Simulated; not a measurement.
# Li2MnZnC6N6: one candidate of a structure search, part 2 of 3

The task: take a trial cell of Li2MnZnC6N6 to zero force and stress.

DFT PBE, scalar-relativistic, plane waves, PAW.

## 3. Rough relaxation on the coarse mesh

Contents of input.yaml:

```yaml
crystal:
  lattice:
    - [0.0, 5.117, 5.117]
    - [5.117, 0.0, 5.117]
    - [5.117, 5.117, 0.0]
  atoms:
    - { symbol: Li, position: [0.25, 0.25, 0.25] }
    - { symbol: Li, position: [0.75, 0.75, 0.75] }
    - { symbol: Mn, position: [0.5, 0.5, 0.5], spin: 4.0 }
    - { symbol: Zn, position: [0.0, 0.0, 0.0] }
    - { symbol: C, position: [0.81268321, 0.18731679, 0.18731679] }
    - { symbol: C, position: [0.18731679, 0.81268321, 0.18731679] }
    - { symbol: C, position: [0.18731679, 0.18731679, 0.81268321] }
    - { symbol: C, position: [0.18731679, 0.81268321, 0.81268321] }
    - { symbol: C, position: [0.81268321, 0.18731679, 0.81268321] }
    - { symbol: C, position: [0.81268321, 0.81268321, 0.18731679] }
    - { symbol: "N", position: [0.69835841, 0.30164159, 0.30164159] }
    - { symbol: "N", position: [0.30164159, 0.69835841, 0.30164159] }
    - { symbol: "N", position: [0.30164159, 0.30164159, 0.69835841] }
    - { symbol: "N", position: [0.30164159, 0.69835841, 0.69835841] }
    - { symbol: "N", position: [0.69835841, 0.30164159, 0.69835841] }
    - { symbol: "N", position: [0.69835841, 0.69835841, 0.30164159] }
basis:
  ecutwfc: 420
kpoints:
  mp_grid: { grid: [4, 4, 4] }
hamiltonian:
  xc: pbe
scf:
  occupations: { method: gaussian, width: 0.1 }
  lower_state_search: "off"
output:
  forces: true
  stress: true
  eigenvalues: true
  populations: true
magnetization:
  spin_polarized: true
relax:
  adjacent_minimum: "off"
  f_tol: 0.04
  max_steps: 70
  cell: { stress_tol: 0.4 }
```

Launch:

```
> dft run input.yaml --threads 1 --pin off --max-ram 2560MiB --backend cpu --events-out ev --progress --plain --runs-dir out
```

Log:

```text
Warning: RAYON_NUM_THREADS=1 ignored (pool sized by the plan → 1); use --threads N
Engine: dft, aarch64-unknown-linux-gnu
Pseudopotentials: kind: paw
Pseudopotential: Li, paw, valence charge 3, recommended cutoff 420 eV (normal), Li.paw
Pseudopotential: Mn, paw, valence charge 15, recommended cutoff 420 eV (normal), Mn.paw
Pseudopotential: Zn, paw, valence charge 12, recommended cutoff 420 eV (normal), Zn.paw
Pseudopotential: C, paw, valence charge 4, recommended cutoff 420 eV (normal), C.paw
Pseudopotential: N, paw, valence charge 5, recommended cutoff 420 eV (normal), N.paw
Functional definition: PBE
  parameter kappa = 0.804
  parameter beta = 0.06672455060314922
  exchange = pbe_x(kappa = kappa, mu = beta*pi^2/3)
  correlation = pbe_c(beta = beta)
Crystal: 16 atoms, lattice volume = 267.964 Å³
Basis set: ecut = 420 eV, 5209 PW (Γ), exchange–correlation on 100×100×100 points (8 copies of the dense FFT grid, shifted against one another)
Bands: 62, of which v1, the nominal top of the filled ones, is band 44 counted from 1 (43 counted from 0)
Symmetry: 48 space group operations
Space group: Fm-3m (ITA 225), of the structure as read, at distance tolerance 6.4e-5 Å
Magnetic group: BNS 225.116 (UNI 1618), of the structure as read, at distance tolerance 6.4e-5 Å
k-points: 8 of 64
Non-local potential: Li, projectors of the file, l = 0: 3, l = 1: 2, l = 2: 1
Non-local potential: Mn, projectors of the file, l = 0: 3, l = 1: 2, l = 2: 3, l = 3: 1
Non-local potential: Zn, projectors of the file, l = 0: 2, l = 1: 2, l = 2: 3, l = 3: 1
Non-local potential: C, projectors of the file, l = 0: 2, l = 1: 2, l = 2: 1
Non-local potential: N, projectors of the file, l = 0: 2, l = 1: 2, l = 2: 1
PAW form: soft (Blöchl's): semilocal exchange-correlation on the pseudo side does not see the compensation charge
PAW one-centre angular grid: Li, 110 points (default); XC on 64 Gauss nodes
PAW one-centre angular grid: Mn, 590 points (default); XC on 64 Gauss nodes
PAW one-centre angular grid: Zn, 590 points (default); XC on 64 Gauss nodes
PAW one-centre angular grid: C, 110 points (default); XC on 64 Gauss nodes
PAW one-centre angular grid: N, 110 points (default); XC on 64 Gauss nodes
Starting moments: Σ|m| = 4 μB on 1 of 16 sites
Initial wavefunctions: pseudopotential atomic-orbital guess
Functional: x = pbe(κ = 0.804, μ = 0.2195149727645171), c = pbe(β = 0.06672455060314922)
SCF iter   1: F=—  HF=-11440.280657 eV  |F-HF|=—  |Δ(HF+E_count)|=         —  Δρ=7.64e-2 (↑5.39e-2 ↓7.64e-2)  dr2=4.68e1  dr2_m=5.49e-1  M=2.687 μB ∫|m|=3.433 μB  β_m=0.30  ethr=3.10e-3  ⟨swp⟩=5.7  Hψ=4090  notcnv=0
preconditioner: auto → Kerker (q_TF=auto, 2.262 Å⁻¹)  [metal: Δε(μ)=0.070 eV  Ē_g=12.051 eV  σ=0.100 eV  W_gap=0.38  n_scr=58 (ndim 8)  ℏωp=19.6 eV  f_vac=0.037  D(μ)=12.02/eV (n_scr^D=112)]
spin=Collinear: Kerker preconditioning applied to the charge; magnetization (m = ρ↑ − ρ↓) channel mixes plain (no charge-response kernel on spin).
SCF iter   2: F=—  HF=-11433.647930 eV  |F-HF|=—  |Δ(HF+E_count)|=    6.63e0  Δρ=3.66e-2 (↑3.66e-2 ↓3.48e-2)  dr2=1.60e1  dr2_m=2.57e-2  M=4.009 μB ∫|m|=4.032 μB  β_m=0.30  ethr=3.10e-3  ⟨swp⟩=3.8  Hψ=2185  notcnv=0  defer=159
SCF iter   3: F=—  HF=-11431.050523 eV  |F-HF|=—  |Δ(HF+E_count)|=    2.60e0  Δρ=2.57e-2 (↑2.57e-2 ↓2.33e-2)  dr2=9.12e0  dr2_m=6.34e-2  M=4.168 μB ∫|m|=4.190 μB  β_m=0.30  ethr=3.10e-3  ⟨swp⟩=3.4  Hψ=1885  notcnv=0  defer=179
SCF iter   4: F=—  HF=-11427.928080 eV  |F-HF|=—  |Δ(HF+E_count)|=    3.12e0  Δρ=1.74e-2 (↑1.74e-2 ↓1.37e-2)  dr2=1.69e0  dr2_m=3.50e-1  M=3.090 μB ∫|m|=3.465 μB  β_m=0.30  ethr=3.10e-3  ⟨swp⟩=3.0  Hψ=1945  notcnv=0  defer=187
Mixer restart at iter 4: flushing history
spin-set hold released at iteration 4 (the charge has settled, or the pull on large starting moments outlasts its swing): the magnetisation degrees of freedom join the quasi-Newton model from the next iteration; the mixer history was flushed
SCF iter   5: F=—  HF=-11427.865978 eV  |F-HF|=—  |Δ(HF+E_count)|=   6.21e-2  Δρ=1.94e-2 (↑1.94e-2 ↓1.42e-2)  dr2=1.33e0  dr2_m=5.34e-1  M=2.715 μB ∫|m|=3.238 μB  β_m=0.65  ethr=1.94e-3  ⟨swp⟩=2.1  Hψ=1134  notcnv=0  defer=186
SCF iter   6: F=—  HF=-11427.905124 eV  |F-HF|=—  |Δ(HF+E_count)|=   3.91e-2  Δρ=2.97e-2 (↑2.97e-2 ↓2.64e-2)  dr2=8.83e-1  dr2_m=1.78e0  M=1.508 μB ∫|m|=2.533 μB  β_m=0.52  ethr=1.53e-3  ⟨swp⟩=2.1  Hψ=913  notcnv=0  defer=186
SCF iter   7: F=—  HF=-11428.314453 eV  |F-HF|=—  |Δ(HF+E_count)|=   4.09e-1  Δρ=3.21e-2 (↑2.07e-2 ↓3.21e-2)  dr2=1.47e0  dr2_m=1.50e0  M=1.000 μB ∫|m|=2.052 μB  β_m=0.91  ethr=1.01e-3  ⟨swp⟩=2.6  Hψ=1634  notcnv=0  defer=169
SCF iter   8: F=—  HF=-11428.743839 eV  |F-HF|=—  |Δ(HF+E_count)|=   4.29e-1  Δρ=4.01e-2 (↑4.01e-2 ↓8.00e-3)  dr2=4.62e0  dr2_m=1.04e0  M=1.030 μB ∫|m|=2.052 μB  β_m=0.65  ethr=1.01e-3  ⟨swp⟩=3.3  Hψ=2132  notcnv=0  defer=179
SCF iter   9: F=—  HF=-11428.382758 eV  |F-HF|=—  |Δ(HF+E_count)|=   3.61e-1  Δρ=1.76e-2 (↑1.76e-2 ↓1.60e-2)  dr2=2.41e-1  dr2_m=6.31e-1  M=1.000 μB ∫|m|=1.736 μB  β_m=0.77  ethr=1.01e-3  ⟨swp⟩=3.2  Hψ=1981  notcnv=0  defer=169
SCF iter  10: F=—  HF=-11428.459621 eV  |F-HF|=—  |Δ(HF+E_count)|=   7.69e-2  Δρ=1.41e-2 (↑1.41e-2 ↓8.43e-3)  dr2=1.19e-1  dr2_m=2.92e-1  M=1.000 μB ∫|m|=1.594 μB  β_m=0.74  ethr=2.77e-4  ⟨swp⟩=2.3  Hψ=1372  notcnv=0  defer=169
SCF iter  11: F=—  HF=-11428.524464 eV  |F-HF|=—  |Δ(HF+E_count)|=   6.48e-2  Δρ=5.73e-3 (↑5.73e-3 ↓3.63e-3)  dr2=2.63e-2  dr2_m=4.91e-2  M=1.000 μB ∫|m|=1.405 μB  β_m=0.87  ethr=1.36e-4  ⟨swp⟩=2.7  Hψ=1779  notcnv=0  defer=175
SCF iter  12: F=—  HF=-11428.538206 eV  |F-HF|=—  |Δ(HF+E_count)|=   1.37e-2  Δρ=2.51e-3 (↑2.51e-3 ↓6.76e-4)  dr2=1.28e-2  dr2_m=5.69e-3  M=1.000 μB ∫|m|=1.327 μB  β_m=0.94  ethr=3.03e-5  ⟨swp⟩=2.2  Hψ=1385  notcnv=0  defer=175
SCF iter  13: F=—  HF=-11428.537733 eV  |F-HF|=—  |Δ(HF+E_count)|=   4.73e-4  Δρ=2.12e-3 (↑2.12e-3 ↓1.40e-3)  dr2=1.75e-3  dr2_m=7.13e-3  M=1.000 μB ∫|m|=1.327 μB  β_m=0.97  ethr=1.47e-5  ⟨swp⟩=1.9  Hψ=849  notcnv=0  defer=175
SCF iter  14: F=—  HF=-11428.539402 eV  |F-HF|=—  |Δ(HF+E_count)|=   1.67e-3  Δρ=2.65e-4 (↑2.65e-4 ↓1.43e-4)  dr2=5.90e-4  dr2_m=5.45e-5  M=1.000 μB ∫|m|=1.282 μB  β_m=0.98  ethr=2.01e-6  ⟨swp⟩=2.0  Hψ=1572  notcnv=0  defer=175
SCF iter  15: F=—  HF=-11428.539729 eV  |F-HF|=—  |Δ(HF+E_count)|=   3.26e-4  Δρ=2.08e-4 (↑2.08e-4 ↓1.59e-4)  dr2=4.05e-4  dr2_m=2.14e-6  M=1.000 μB ∫|m|=1.287 μB  β_m=0.98  ethr=6.78e-7  ⟨swp⟩=2.0  Hψ=1302  notcnv=0  defer=175
SCF iter  16: F=—  HF=-11428.539749 eV  |F-HF|=—  |Δ(HF+E_count)|=   1.98e-5  Δρ=1.26e-4 (↑1.22e-4 ↓1.26e-4)  dr2=1.72e-4  dr2_m=5.84e-8  M=1.000 μB ∫|m|=1.285 μB  β_m=0.84  ethr=4.65e-7  ⟨swp⟩=2.0  Hψ=1316  notcnv=0  defer=175
SCF iter  17: F=—  HF=-11428.539751 eV  |F-HF|=—  |Δ(HF+E_count)|=   2.64e-6  Δρ=8.45e-5 (↑8.03e-5 ↓8.45e-5)  dr2=9.08e-5  dr2_m=2.23e-7  M=1.000 μB ∫|m|=1.285 μB  β_m=0.79  ethr=1.97e-7  ⟨swp⟩=2.0  Hψ=1336  notcnv=0  defer=175
SCF iter  18: F=—  HF=-11428.539564 eV  |F-HF|=—  |Δ(HF+E_count)|=   1.87e-4  Δρ=2.70e-5 (↑2.70e-5 ↓2.36e-5)  dr2=6.86e-6  dr2_m=3.19e-8  M=1.000 μB ∫|m|=1.286 μB  β_m=0.83  ethr=1.04e-7  ⟨swp⟩=2.0  Hψ=968  notcnv=0  defer=175
SCF iter  19: F=—  HF=-11428.539565 eV  |F-HF|=—  |Δ(HF+E_count)|=   1.51e-6  Δρ=1.19e-5 (↑1.19e-5 ↓1.10e-5)  dr2=1.66e-6  dr2_m=1.43e-9  M=1.000 μB ∫|m|=1.286 μB  β_m=0.80  ethr=7.89e-9  ⟨swp⟩=2.0  Hψ=1227  notcnv=0  defer=175
SCF iter  20: F=—  HF=-11428.539566 eV  |F-HF|=—  |Δ(HF+E_count)|=   1.91e-7  Δρ=8.86e-6 (↑8.45e-6 ↓8.86e-6)  dr2=8.50e-7  dr2_m=7.02e-10  M=1.000 μB ∫|m|=1.285 μB  β_m=0.67  ethr=1.91e-9  ⟨swp⟩=2.0  Hψ=1319  notcnv=0  defer=175
SCF iter  21: F=-11428.539566 eV  HF=-11428.539566 eV  |F-HF|=1.15e-7  |Δ(HF+E_count)|=   1.79e-7  Δρ=2.86e-6 (↑2.81e-6 ↓2.86e-6)  dr2=9.36e-8  dr2_m=7.41e-11  M=1.000 μB ∫|m|=1.285 μB  ethr=1.15e-10  ⟨swp⟩=9.6  Hψ=4792  notcnv=0
SCF 1 converged in 21 iterations: F = -11428.539566 eV  dr2 = 9.36e-8
relax step   1: F+E_penalty+E_count = -11428.53956597 eV  Δ(F+E_penalty+E_count) = +0.000e0 eV  max|allowed force component| = 2.836e0 eV/Å  Δτ_max = 0.0000 Å  P = +7.176 GPa  Ω = 267.964 Å³  (21 SCF iters, dr2 threshold 1.00e-7 eV, accepted)
[... from here on, the SCF cycles and remarks between the steps are left out ...]
relax step   2: F+E_penalty+E_count = -11430.80451713 eV  Δ(F+E_penalty+E_count) = -2.265e0 eV  max|allowed force component| = 1.583e0 eV/Å  Δτ_max = 0.0986 Å  P = +2.277 GPa  Ω = 278.805 Å³  energy of the carried Pulay correction = -2.310e-2 eV  (11 SCF iters, dr2 threshold 1.60e-6 eV, accepted)
relax step   3: F+E_penalty+E_count = -11431.46176481 eV  Δ(F+E_penalty+E_count) = -6.572e-1 eV  max|allowed force component| = 4.626e-1 eV/Å  Δτ_max = 0.0839 Å  P = +1.573 GPa  Ω = 284.267 Å³  energy of the carried Pulay correction = -3.440e-2 eV  (11 SCF iters, dr2 threshold 1.60e-6 eV, accepted)
relax step   4: F+E_penalty+E_count = -11431.52041581 eV  Δ(F+E_penalty+E_count) = -5.865e-2 eV  max|allowed force component| = 1.128e-1 eV/Å  Δτ_max = 0.0189 Å  P = +0.367 GPa  Ω = 292.170 Å³  energy of the carried Pulay correction = -5.035e-2 eV  (9 SCF iters, dr2 threshold 1.60e-6 eV, accepted)
relax step   5: F+E_penalty+E_count = -11431.52071427 eV  Δ(F+E_penalty+E_count) = -2.985e-4 eV  max|allowed force component| = 3.787e-3 eV/Å  Δτ_max = 0.0070 Å  P = +0.032 GPa  Ω = 294.699 Å³  energy of the carried Pulay correction = -5.536e-2 eV  (8 SCF iters, dr2 threshold 7.96e-7 eV, accepted)
relax step   6: F+E_penalty+E_count = -11431.60523424 eV  Δ(F+E_penalty+E_count) = -8.452e-2 eV  max|allowed force component| = 5.874e-3 eV/Å  Δτ_max = 0.0000 Å  P = +0.409 GPa  Ω = 294.699 Å³  stress off target by 4.09e-1 GPa  SCF on the basis re-selected at this cell (its energy is not comparable with the rows above)  (9 SCF iters)
relax step   7: F+E_penalty+E_count = -11431.60030394 eV  Δ(F+E_penalty+E_count) = +4.930e-3 eV  max|allowed force component| = 3.921e-1 eV/Å  Δτ_max = 0.0018 Å  P = -0.313 GPa  Ω = 296.537 Å³  energy of the carried Pulay correction = -3.532e-3 eV  (9 SCF iters, dr2 threshold 4.18e-7 eV, rejected (line search))
relax step   8: F+E_penalty+E_count = -11431.60542386 eV  Δ(F+E_penalty+E_count) = -1.896e-4 eV  max|allowed force component| = 1.148e-2 eV/Å  Δτ_max = 0.0009 Å  P = +0.253 GPa  Ω = 295.594 Å³  energy of the carried Pulay correction = -1.707e-3 eV  (8 SCF iters, accepted)
relax step   9: F+E_penalty+E_count = -11431.60634253 eV  Δ(F+E_penalty+E_count) = -9.187e-4 eV  max|allowed force component| = 1.142e-2 eV/Å  Δτ_max = 0.0000 Å  P = +0.256 GPa  Ω = 295.594 Å³  stress off target by 2.56e-1 GPa  SCF on the basis re-selected at this cell (its energy is not comparable with the rows above)  (5 SCF iters)
basis re-selected at this cell: Δ(F+E_penalty+E_count) = -9.187e-4 eV, ΔP = +0.003 GPa vs the last step (what re-selecting the basis moved, of the pressure what is left beyond the Pulay correction that the steps carried, after the strain that the cell walked since its last selection, with what the two solves' SCF thresholds leave and, on support functions, any second-order correction that the steps lacked; it is no measure of the basis error at this ecutwfc). This SCF's stress stands 2.56e-1 GPa from its target on what of the cell is left free (relax.cell.stress_tol is 4.00e-1 GPa) and its largest allowed force component is 1.14e-2 eV/Å (relax.f_tol is 4.00e-2 eV/Å): within both
SCF converged after 5 iterations
Magnetization: 1.0000 μB (44.0000 up, 43.0000 down)
Absolute magnetization: 1.2749 μB (∫|ρ↑−ρ↓|, with the PAW one-centre terms)
Spin contamination: 0.0309 ħ² per cell (⟨S²⟩ above its minimum at these occupations)
Per-site moments (μB) at R_I (Å): [(-0.003494113514660352, 1.5531265807693555), (-0.0034941135146603006, 1.5531265807693553), (0.8681079838821689, 0.7897458763580956), (-0.0028576919580749344, 0.906277411051799), (0.003984400798983405, 0.48492754673147703), (0.003984400798983414, 0.48492754673147703), (0.003984400798983452, 0.4849275467314774), (0.003984400798983458, 0.4849275467314787), (0.003984400798983441, 0.4849275467314787), (0.003984400798983463, 0.48492754673147836), (-0.007059663041529322, 0.48492754673147703), (-0.007059663041529325, 0.48492754673147703), (-0.007059663041529294, 0.4849275467314774), (-0.0070596630415294135, 0.4849275467314787), (-0.007059663041529378, 0.4849275467314787), (-0.007059663041529351, 0.48492754673147836)]
Free energy (F): -11431.606343 eV
Harris-Foulkes:  -11431.606342 eV  (|F-HF|=6.58e-7)
Internal energy: -11431.569623 eV  (E = F + TS)
E sigma→0 (E₀):  -11431.587983 eV
Entropy (-TS):   -0.036720 eV (-2.295 meV/atom)
Fermi energy:    2.518926 eV
--- Per-component energies (eV) ---
  E_band       = -970.343260
  E_kinetic    = 1760.019921
  E_local      = -10920.323228  (includes V_loc(G=0)·N_el)
  E_nonlocal   = 1240.354400
  E_hartree    = 4417.912528
  E_xc         = -902.461596
  E_vxc        = -1014.202011  (∫ρ·V_xc dr)
  E_paw        = -4526.949513  (= ΣΔE_a)
  E_vpaw       = -872.019005  (= ΣTr[D̂ρ^β])
  E_aug_tail   = 0.000276  (compensation charges beyond the density's cutoff)
  E_ewald      = -2500.122412
  E_smearing   = -0.036720  (= −TS)
  E_closure    = 0.000000  (closes the sum)
  Σ components = -11431.606343   (vs F -11431.606343, Δ=0.00e0)
--- Forces (eV/Å), atoms counted from 1 ---
  atom   1  Li    -0.00000000    -0.00000000     0.00000000
  atom   2  Li     0.00000000     0.00000000    -0.00000000
  atom   3  Mn     0.00000000    -0.00000000     0.00000000
  atom   4  Zn     0.00000000    -0.00000000    -0.00000000
  atom   5  C      0.01141640     0.00000000    -0.00000000
  atom   6  C      0.00000000     0.01141640     0.00000000
  atom   7  C     -0.00000000    -0.00000000     0.01141640
  atom   8  C     -0.01141640    -0.00000000     0.00000000
  atom   9  C     -0.00000000    -0.01141640     0.00000000
  atom  10  C     -0.00000000     0.00000000    -0.01141640
  atom  11  N     -0.00203660     0.00000000     0.00000000
  atom  12  N      0.00000000    -0.00203660    -0.00000000
  atom  13  N     -0.00000000     0.00000000    -0.00203660
  atom  14  N      0.00203660     0.00000000    -0.00000000
  atom  15  N     -0.00000000     0.00203660    -0.00000000
  atom  16  N     -0.00000000    -0.00000000     0.00203660
  max |Σ_I F_I| component: 2.15e-17 eV/Å
--- Stress (GPa, compression-positive) ---
        0.255785      -0.000000      -0.000000
       -0.000000       0.255785      -0.000000
       -0.000000      -0.000000       0.255785
  P = ⅓ Tr σ = 0.2558 GPa (2.558 kbar)
--- Band table (eV; the first three rows and the last of 16) ---
  k-point 0 ↑: bands = ["-77.3609", "-47.6485", "-47.6485", "-46.1241", "-46.1241", "-46.1241", "-16.1702", "-15.8360", "-15.8360", "-15.8360", "-15.7582", "-15.7582", "-7.2853", "-5.3886", "-5.3886", "-5.1820", "-5.1820", "-5.1820", "-4.6924", "-3.9719", "-3.9719", "-3.6471", "-3.6471", "-3.6471", "-2.9836", "-2.9836", "-2.9836", "-1.9808", "-1.9808", "-1.9808", "-1.8287", "-1.8287", "-1.8287", "-1.8215", "-1.8215", "-1.8215", "-1.2418", "-1.2418", "-1.2418", "0.4546", "0.4546", "1.3755", "1.3755", "1.3755", "3.5520", "4.7528", "5.1727", "5.1727", "5.3897", "5.3897", "5.3897", "5.9189", "5.9189", "5.9189", "6.8267", "6.8267", "6.8267", "7.1740", "7.1740", "7.1740", "7.7199", "7.7199"]
[... 3 lines left out ...]
--- Relaxed structure (7 steps of the walk, 6 accepted, 2 SCFs on fresh bases) ---
  F+E_penalty+E_count = -11431.60634253 eV   max|allowed force component| = 1.142e-2 eV/Å   (the final SCF, on the basis selected at the relaxed cell)
  cell:  # Å, volume = 295.5941 Å³
    - [-1.4410349030532836e-33, 5.28715353731242, 5.28715353731242]
    - [5.28715353731242, -1.560457685074274e-33, 5.28715353731242]
    - [5.28715353731242, 5.28715353731242, -3.200530558162543e-34]
  atoms:
    - { symbol: Li, position: [0.25, 0.25, 0.25] }
    - { symbol: Li, position: [0.7499999999999999, 0.7499999999999999, 0.7499999999999999] }
    - { symbol: Mn, position: [0.5, 0.5, 0.5] }
    - { symbol: Zn, position: [-1.301235121994847e-18, 7.345531959037772e-21, 6.019404794942055e-19] }
    - { symbol: C, position: [0.7922288304567408, 0.20777116954325925, 0.20777116954325925] }
    - { symbol: C, position: [0.20777116954325925, 0.7922288304567408, 0.20777116954325925] }
    - { symbol: C, position: [0.20777116954325922, 0.20777116954325922, 0.7922288304567408] }
    - { symbol: C, position: [0.20777116954325903, 0.792228830456741, 0.7922288304567409] }
    - { symbol: C, position: [0.792228830456741, 0.20777116954325903, 0.7922288304567409] }
    - { symbol: C, position: [0.792228830456741, 0.792228830456741, 0.20777116954325903] }
    - { symbol: N, position: [0.6810554057421048, 0.3189445942578953, 0.31894459425789523] }
    - { symbol: N, position: [0.3189445942578953, 0.6810554057421048, 0.31894459425789523] }
    - { symbol: N, position: [0.3189445942578953, 0.3189445942578953, 0.6810554057421048] }
    - { symbol: N, position: [0.31894459425789534, 0.6810554057421047, 0.6810554057421045] }
    - { symbol: N, position: [0.6810554057421047, 0.31894459425789534, 0.6810554057421045] }
    - { symbol: N, position: [0.6810554057421047, 0.6810554057421047, 0.31894459425789534] }
--- Löwdin populations: 16 sites ---
  site symbol       q [e]    m [muB]
     0     Li      2.1141    -0.0056
     1     Li      2.1141    -0.0056
     2     Mn     14.2407     1.0407
     3     Zn     10.5267    -0.0018
     4      C      4.3176     0.0147
     5      C      4.3176     0.0147
     6      C      4.3176     0.0147
     7      C      4.3176     0.0147
     8      C      4.3176     0.0147
     9      C      4.3176     0.0147
    10      N      5.2312    -0.0185
    11      N      5.2312    -0.0185
    12      N      5.2312    -0.0185
    13      N      5.2312    -0.0185
    14      N      5.2312    -0.0185
    15      N      5.2312    -0.0185
  spilling = 0.008176 (of n_electrons = 87.000000)
```

Wall time 4 min (1 thread of Arm Neoverse V1, shared host); peak memory 0.77 GiB.

Relaxation path:

| step | E - E(step 1) (eV/cell) | largest force component (eV/Å) | pressure (GPa) | volume (Å³) |
| --- | --- | --- | --- | --- |
| 1 | 0.0000 | 2.8356 | 7.18 | 267.96 |
| 2 | -2.2650 | 1.5826 | 2.28 | 278.81 |
| 3 | -2.9222 | 0.4626 | 1.57 | 284.27 |
| 4 | -2.9808 | 0.1128 | 0.37 | 292.17 |
| 5 | -2.9811 | 0.0038 | 0.03 | 294.70 |
| 6 | -3.0657 | 0.0059 | 0.41 | 294.70 |
| 7 | -3.0607 | 0.3921 | -0.31 | 296.54 |
| 8 | -3.0659 | 0.0115 | 0.25 | 295.59 |
| 9 | -3.0668 | 0.0114 | 0.26 | 295.59 |

Step 1 is the start. Steps 6, 9 each repeat the geometry before them on a plane-wave basis chosen anew, so the energy can jump there without any move. Step 7 was tried and not accepted.

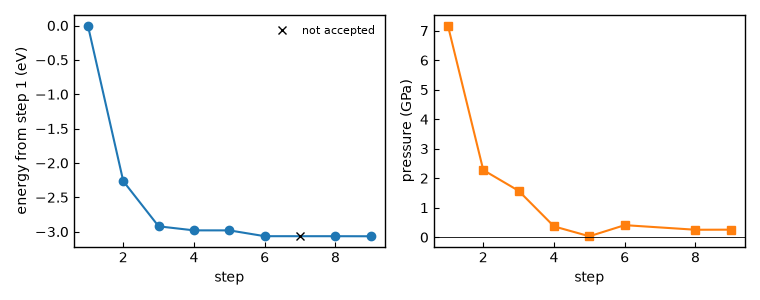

Energy and pressure along the relaxation.

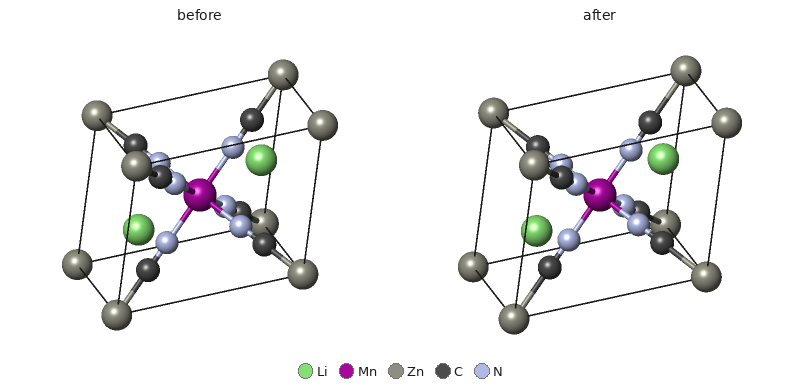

Before and after, at one scale.

|  | before | after | change |
| --- | --- | --- | --- |
| a (Å) | 7.237 | 7.477 | +3.3 % |
| b (Å) | 7.237 | 7.477 | +3.3 % |
| c (Å) | 7.237 | 7.477 | +3.3 % |
| volume (Å³/atom) | 16.75 | 18.47 | +10.3 % |
| shortest distance (Å) | 1.170 | 1.176 | +0.5 % |
| space group (0.01 Å) | Fm-3m | Fm-3m | same |

The run keeps the 48 symmetry operations of the start, so it could not have lowered the symmetry.

Per atom:

```tsv
atom	moment in the atom's sphere (μB)	Löwdin electrons
Li1	0.00	2.11
Li2	0.00	2.11
Mn3	0.87	14.24
Zn4	0.00	10.53
C5	0.00	4.32
C6	0.00	4.32
C7	0.00	4.32
C8	0.00	4.32
C9	0.00	4.32
C10	0.00	4.32
N11	-0.01	5.23
N12	-0.01	5.23
N13	-0.01	5.23
N14	-0.01	5.23
N15	-0.01	5.23
N16	-0.01	5.23
```

The Löwdin counts miss 0.71 of the 87 electrons, which the atomic orbitals do not span, so they are no charges.

(Part 2 of 3 ends here.)
